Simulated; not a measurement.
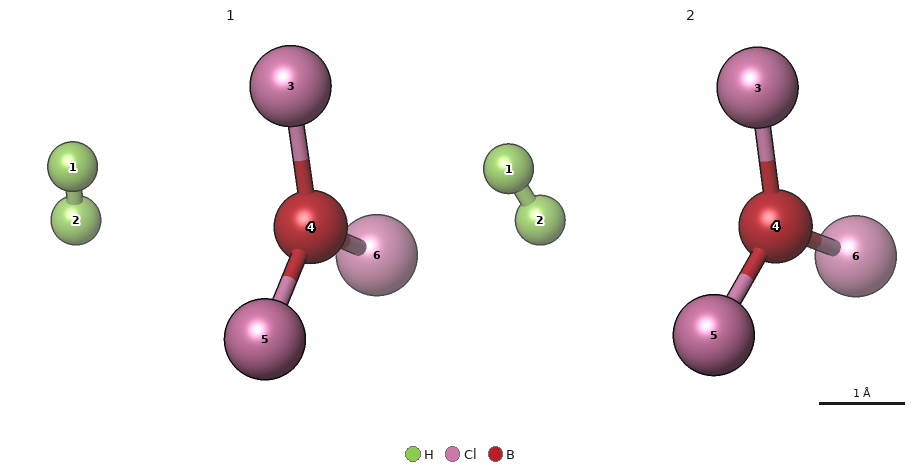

Two geometries of BH₂Cl₃ (coarse preliminary run), drawn at one scale. One is the start of a relaxation, the other its converged end. Style: ball-and-stick. Shown at a tilt.

Computed with RKS PBE-D4/def2-SVP. Set-up: force threshold 0.03 eV/Å; at most 250 steps.

### Which of the two is the end point?

Structure 1 is the relaxed one. H1 moves most after the best rigid fit: 0.28 Å. By element the largest moves are H 0.28 Å, Cl 0.25 Å, B 0.06 Å. Near-neighbour distances that change, for instance: B4–Cl5 1.723 → 1.752 Å, B4–Cl6 1.726 → 1.751 Å, H1–H2 0.778 → 0.768 Å. Over 12 accepted moves (17 points after the start) the energy falls by 4.60 kJ/mol. Largest force component: 0.86 eV/Å at the start, 0.019 eV/Å at the end. The line search rejected the trial steps at points 2, 7, 8, 9, 15 of the run, counted from 0. The forces were under the threshold at step 6 (counted from 0), but the run went on from there. Cost: 12 s on 4 threads of Arm Neoverse V1, on a shared host.

Limits of the set-up: the start holds two separate molecules, 3.2 Å apart at their closest, whose relative position is a soft coordinate.
